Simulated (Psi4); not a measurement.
## SiCl$_{3}$ (charge +1): single-point calculation

The run: single-point calculation of SiCl$_{3}$, charge +1. Method and program: r2SCAN/cc-pVTZ, RKS (Psi4 1.11).

The geometry comes from this level: PBE0-D4/def2-TZVP.

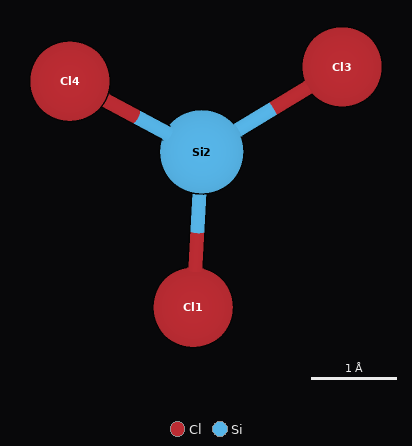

The structure as given in the input (ball-and-stick view, seen at a tilt; atoms are numbered from 1 in the order of the input).

**Input file (cl3si.inp)**
```
memory 1600 mb

molecule mol {
  1 1
  Cl    -2.94041385    -1.17597657     1.87252962
  Si     0.00000000    -0.00018897    -0.00018897
  Cl     3.34859469    -1.26536061     0.84943189
  Cl    -0.40818084     2.44152615    -2.72177254
  units bohr
  symmetry c1
}

set globals {
  basis                cc-pVTZ
  puream               true
  scf_type             cd
  dft_radial_points    99
  dft_spherical_points 590
  cholesky_tolerance   0.001
}

energy("r2scan")
```

Machine: 1 thread of AMD EPYC (Zen 3), 24 GiB of memory available, shared host.

Launched with:
```bash
psi4 -i cl3si.inp -o cl3si.out -n 1
```

**The program's output**
```
Psi4 1.11 release

   => Loading Basis Set <=

    Name: CC-PVTZ
    Role: ORBITAL
    Keyword: BASIS

         ---------------------------------------------------------
                                   SCF
                              RKS Reference
                        1 Threads,   1525 MiB Core
         ---------------------------------------------------------

  ==> Geometry <==

    Molecular point group: c1
    Full point group: C1

    Geometry (in Bohr), charge = 1, multiplicity = 1:

       Center              X                  Y                   Z               Mass
    ------------   -----------------  -----------------  -----------------  -----------------
         CL          -2.940413850000    -1.175986513029     1.872519676971    34.968852682000
         SI           0.000000000000    -0.000198913029    -0.000198913029    27.976926534650
         CL           3.348594690000    -1.265370553029     0.849421946971    34.968852682000
         CL          -0.408180840000     2.441516206971    -2.721782483029    34.968852682000

  Running in c1 symmetry.

  Rotational constants: A =      0.08479  B =      0.08479  C =      0.04239 [cm^-1]
  Rotational constants: A =   2542.00612  B =   2541.86941  C =   1270.96889 [MHz]
  Nuclear repulsion =  330.127151137488966

  Charge       = 1
  Multiplicity = 1
  Electrons    = 64
  Nalpha       = 32
  Nbeta        = 32

  ==> Algorithm <==

  SCF Algorithm Type is CD.
  DIIS enabled.
  MOM disabled.
  Fractional occupation disabled.
  Guess Type is SAD.
  Energy threshold   = 1.00e-06
  Density threshold  = 1.00e-06
  Integral threshold = 1.00e-12

  ==> Primary Basis <==

  Basis Set: CC-PVTZ
    Blend: CC-PVTZ
    Number of shells: 48
    Number of basis functions: 136
    Number of Cartesian functions: 156
    Spherical Harmonics?: true
    Max angular momentum: 3

  ==> DFT Potential <==

   => LibXC <=

    Version 7.1.2

   => Composite Functional: R2SCAN <=

    r2SCAN Meta-GGA XC Functional  (0.1021/acs.jpclett.0c02405)

    Deriv               =              1
    GGA                 =           TRUE
    Meta                =           TRUE

    Exchange Hybrid     =          FALSE
    MP2 Hybrid          =          FALSE

   => Exchange Functionals <=

    1.0000   XC_MGGA_X_R2SCAN

   => Correlation Functionals <=

    1.0000   XC_MGGA_C_R2SCAN

   => LibXC Density Thresholds  <==

    XC_MGGA_C_R2SCAN:  1.00E-15
    XC_MGGA_X_R2SCAN:  1.00E-11

   => Molecular Quadrature <=

    Radial Scheme          =       TREUTLER
    Pruning Scheme         =           NONE
    Nuclear Scheme         =       TREUTLER

    Blocking Scheme        =         OCTREE
    BS radius alpha        =              1
    Pruning alpha          =              1
    Radial Points          =             99
    Spherical Points       =            590
    Total Points           =         216838
    Total Blocks           =           1677
    Max Points             =            256
    Max Functions          =            136
    Weights Tolerance      =       1.00E-15

  ==> Integral Setup <==

RuntimeError:
Fatal Error: Disk algorithm for CD JK not implemented.

Printing out the relevant lines from the Psithon --> Python processed input file:
    core.set_global_option("PUREAM", "true")
    core.set_global_option("SCF_TYPE", "cd")
    core.set_global_option("DFT_RADIAL_POINTS", 99)
    core.set_global_option("DFT_SPHERICAL_POINTS", 590)
    core.set_global_option("CHOLESKY_TOLERANCE", 0.001)
--> energy("r2scan")

!----------------------------------------------------------------------------------!
!                                                                                  !
! Fatal Error: Disk algorithm for CD JK not implemented.                           !
!                                                                                  !
!----------------------------------------------------------------------------------!

    Psi4 run time: 0:00:01.21
```

**What the run reported**

```json
{"quantity": "outcome", "value": "refused by the program"}
```

**Diagnosis**

The program refused the input: “Fatal Error: Disk algorithm for CD JK not implemented.”

Cost: the Psi4 run behind this (4 atoms in its input) lasted 2.4 s of wall time on one thread of AMD EPYC 7B13 (Zen 3). The machine was shared with other jobs.
